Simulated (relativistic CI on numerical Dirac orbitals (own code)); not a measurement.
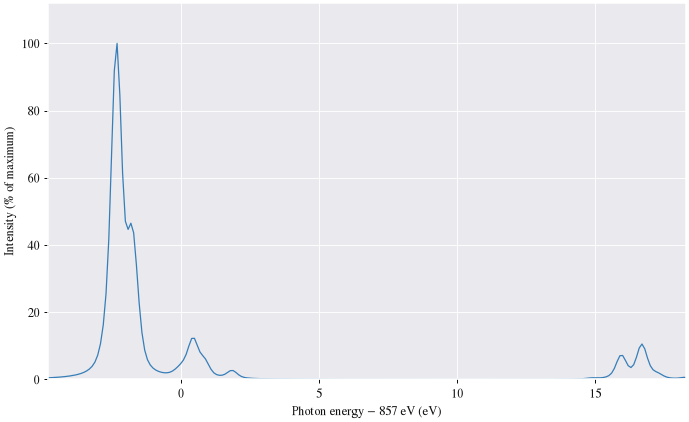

L₂,₃ X-ray absorption of Ni²⁺, [Ar] 3d⁸, in a field of Td symmetry with 10Dq = −12,350 cm⁻¹. Multiplet model: relativistic Dirac–Coulomb–Breit theory, one configuration a step, Slater integrals scaled by 0.9, 300 K, Voigt broadening (Lorentzian 0.24 eV, Gaussian 0.3 eV full widths), computed with a radial Dirac CI code.

Question: Describe the spectrum.

Answer: The main maxima lie at 854.7 eV (100), 855.2 eV (47), 857.5 eV (12), 873.0 eV (7) and 873.7 eV (11), heights in % of the largest; the centroid is at 857.1 eV. The lower edge holds 0.89 of the intensity (branching ratio, edges parted at 865 eV), and the core spin-orbit splitting of the orbitals is 18.1 eV. The ground state has S = 1.00.

Note: free-ion energies, so absolute edge positions are off by a few eV from solids.
